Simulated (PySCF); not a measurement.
## CH9NOSi2: one change and its effect

System: CH9NOSi2.
Method of run 1: GIAO PBE0/6-31G* NMR shielding, non-relativistic, gas phase (PySCF 2.14.0).

The geometry comes from this level: PBE0-D3(BJ)/def2-SVP. Text and figures count atoms from 1; the logs count them from 0 in places.

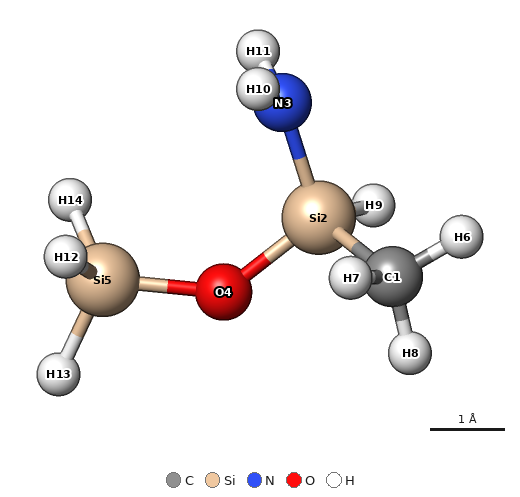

Figure 1. The structure as given in the input (ball-and-stick view, seen at a tilt; atoms are numbered from 1 in the order of the input). Bond lengths as drawn: C–H 1.10 Å, C–Si 1.86 Å, H–N 1.01 Å, H–Si 1.49 to 1.50 Å, N–Si 1.72 Å and O–Si 1.65 to 1.68 Å.

**The input, run 1**
```
{"job": {"kind": "nmr", "xc": "PBE0", "basis": "6-31G*", "pop": true}, "charge": 0, "multiplicity": 1}
C     -1.911646    -1.006337     0.198253
Si    -0.573094     0.000916     1.011069
N     -0.658184     1.629131     0.457345
O      0.891776    -0.729402     0.644158
Si     2.293572    -0.240882    -0.086267
H     -2.910890    -0.663375     0.505873
H     -1.839453    -0.922160    -0.898153
H     -1.809027    -2.070830     0.456742
H     -0.673155     0.034657     2.496913
H     -0.829670     1.861092    -0.513363
H     -0.201484     2.387940     0.947867
H      2.054268     0.148951    -1.511811
H      3.259759    -1.375314    -0.056432
H      2.900424     0.930697     0.620184
```

The first line tells a small driver script what to run in PySCF; the rest is the geometry in Å.

Command:
```bash
OMP_NUM_THREADS=1 python <driver script> task.json out
```

Hardware: 1 CPU thread, shared host.

**Output (run 1)**
```
coarse grid: 12064 points
cycle   1  E = -752.0292908296  dE =  2.313e-01  |g| = 8.231e-01  |ddm| = 3.168e+00
cycle   2  E = -751.8243670995  dE =  2.049e-01  |g| = 1.295e+00  |ddm| = 1.650e+00
cycle   3  E = -752.1616959153  dE = -3.373e-01  |g| = 1.483e-01  |ddm| = 1.137e+00
cycle   4  E = -752.1659933044  dE = -4.297e-03  |g| = 4.879e-02  |ddm| = 1.466e-01
cycle   5  E = -752.1665084690  dE = -5.152e-04  |g| = 1.071e-02  |ddm| = 4.416e-02
cycle   6  E = -752.1665348806  dE = -2.641e-05  |g| = 2.485e-03  |ddm| = 1.054e-02
cycle   7  E = -752.1665364700  dE = -1.589e-06  |g| = 2.979e-04  |ddm| = 2.473e-03
final grid: 105608 points
cycle   8  E = -752.1062854789  dE = -6.426e-06  |g| = 8.574e-03  |ddm| = 1.325e-02
cycle   9  E = -752.1062672461  dE =  1.823e-05  |g| = 1.274e-02  |ddm| = 1.589e-02
cycle  10  E = -752.1063017013  dE = -3.446e-05  |g| = 1.230e-03  |ddm| = 9.661e-03
cycle  11  E = -752.1063020285  dE = -3.272e-07  |g| = 6.748e-05  |ddm| = 9.443e-04
cycle  12  E = -752.1063020290  dE = -4.820e-10  |g| = 6.399e-05  |ddm| = 1.202e-04
cycle  13  E = -752.1063020299  dE = -8.854e-10  |g| = 1.076e-05  |ddm| = 5.442e-05
converged SCF energy = -752.1063020299

GIAO shielding tensors (ppm)
atom      isotropic    diamagn.    paramagn.     s11        s22        s33       span
  0 C      194.259     252.772     -58.513    185.407    195.971    201.399     15.991
  1 Si     424.269     881.384    -457.115    401.826    422.008    448.974     47.148
  2 N      237.414     323.037     -85.622    220.163    226.899    265.181     45.018
  3 O      281.231     395.377    -114.147    242.917    265.215    335.560     92.643
  4 Si     435.199     880.486    -445.287    399.288    407.002    499.307    100.019
  5 H       31.999      29.166       2.833     27.669     29.230     39.097     11.428
  6 H       31.879      31.632       0.247     27.925     30.427     37.283      9.358
  7 H       31.788      29.781       2.007     27.494     29.483     38.386     10.892
  8 H       26.833      29.501      -2.668     23.611     24.523     32.366      8.755
  9 H       31.441      32.217      -0.776     25.609     27.794     40.921     15.311
 10 H       31.232      30.546       0.686     24.953     26.763     41.979     17.026
 11 H       26.715      30.612      -3.897     23.305     25.395     31.444      8.138
 12 H       26.835      28.656      -1.821     23.550     24.967     31.987      8.437
 13 H       26.694      29.435      -2.741     23.339     25.193     31.550      8.212
```

Run 2 used a changed input.

**The two runs side by side**

| quantity | run 1 | run 2 |
| --- | --- | --- |
| outcome | converged | converged |
| total energy (hartree) | −752.106302 | −752.254190 |
| HOMO (eV) | −7.33 | −7.58 |
| LUMO (eV) | 0.86 | 0.47 |
| dipole moment (D) | 1.72 | 1.53 |
| shielding of C1 (ppm) | 194.3 | 188.2 |
| shielding of Si2 (ppm) | 424.3 | 370.4 |
| shielding of N3 (ppm) | 237.4 | 234.5 |
| shielding of O4 (ppm) | 281.2 | 273.8 |
| shielding of Si5 (ppm) | 435.2 | 400.7 |
| shielding of H10 (ppm) | 31.4 | 30.4 |
| shielding of H11 (ppm) | 31.2 | 30.2 |
| SCF iterations | 13 | 14 |
| basis functions | 96 | 284 |
| wall time (shared host) | 9.9 s | 55 s |

What was changed in the input?

The change (lines with − go, lines with + come):
```diff
-"basis": "6-31G*"
+"basis": "cc-pVTZ"
```

The total energy of run 2 is 92.8 kcal/mol lower, which measures the change of settings and not a stability. The HOMO goes from −7.33 to −7.58 eV. The LUMO goes from 0.86 to 0.47 eV. The dipole moment goes from 1.72 to 1.53 D. Of all shieldings, the largest change is that of Si2, by −53.9 ppm. The SCF takes 14 iterations against 13. The basis functions go from 96 to 284.

**Output (run 2)**
```
coarse grid: 12064 points
cycle   1  E = -752.1084312958  dE =  2.141e-01  |g| = 8.804e-01  |ddm| = 6.740e+00
cycle   2  E = -751.8652086136  dE =  2.432e-01  |g| = 1.422e+00  |ddm| = 2.599e+00
cycle   3  E = -752.2470136103  dE = -3.818e-01  |g| = 1.655e-01  |ddm| = 1.627e+00
cycle   4  E = -752.2518396213  dE = -4.826e-03  |g| = 6.137e-02  |ddm| = 2.673e-01
cycle   5  E = -752.2525795002  dE = -7.399e-04  |g| = 1.272e-02  |ddm| = 8.974e-02
cycle   6  E = -752.2526106669  dE = -3.117e-05  |g| = 3.891e-03  |ddm| = 2.260e-02
cycle   7  E = -752.2526141164  dE = -3.450e-06  |g| = 6.037e-04  |ddm| = 6.526e-03
final grid: 105608 points
cycle   8  E = -752.2541724389  dE = -3.810e-05  |g| = 9.395e-03  |ddm| = 7.897e-02
cycle   9  E = -752.2541507876  dE =  2.165e-05  |g| = 1.418e-02  |ddm| = 2.916e-02
cycle  10  E = -752.2541893981  dE = -3.861e-05  |g| = 1.440e-03  |ddm| = 1.704e-02
cycle  11  E = -752.2541898003  dE = -4.022e-07  |g| = 1.607e-04  |ddm| = 1.937e-03
cycle  12  E = -752.2541898054  dE = -5.167e-09  |g| = 7.480e-05  |ddm| = 3.213e-04
cycle  13  E = -752.2541898065  dE = -1.080e-09  |g| = 2.203e-05  |ddm| = 1.193e-04
cycle  14  E = -752.2541898066  dE = -1.071e-10  |g| = 3.255e-06  |ddm| = 3.333e-05
converged SCF energy = -752.2541898066

GIAO shielding tensors (ppm)
atom      isotropic    diamagn.    paramagn.     s11        s22        s33       span
  0 C      188.172     243.778     -55.606    179.156    190.053    195.307     16.151
  1 Si     370.394     889.044    -518.650    342.340    369.982    398.861     56.521
  2 N      234.535     307.701     -73.166    217.478    222.917    263.211     45.733
  3 O      273.817     377.805    -103.988    235.781    260.014    325.656     89.875
  4 Si     400.685     885.287    -484.601    359.849    365.591    476.616    116.767
  5 H       31.256      28.725       2.531     27.080     28.461     38.227     11.147
  6 H       31.161      31.087       0.074     27.701     29.429     36.353      8.652
  7 H       31.097      29.376       1.720     27.041     28.670     37.580     10.539
  8 H       26.335      29.552      -3.217     23.232     24.180     31.593      8.361
  9 H       30.409      32.954      -2.545     24.794     26.725     39.707     14.913
 10 H       30.215      31.447      -1.232     24.297     25.590     40.758     16.461
 11 H       26.215      31.083      -4.868     22.912     24.790     30.945      8.033
 12 H       26.367      28.723      -2.355     23.291     24.486     31.325      8.033
 13 H       26.207      29.704      -3.497     22.992     24.618     31.011      8.019
```

Hardware used for the timed runs behind this: one thread of Arm Neoverse V1. The machines were shared with other jobs.
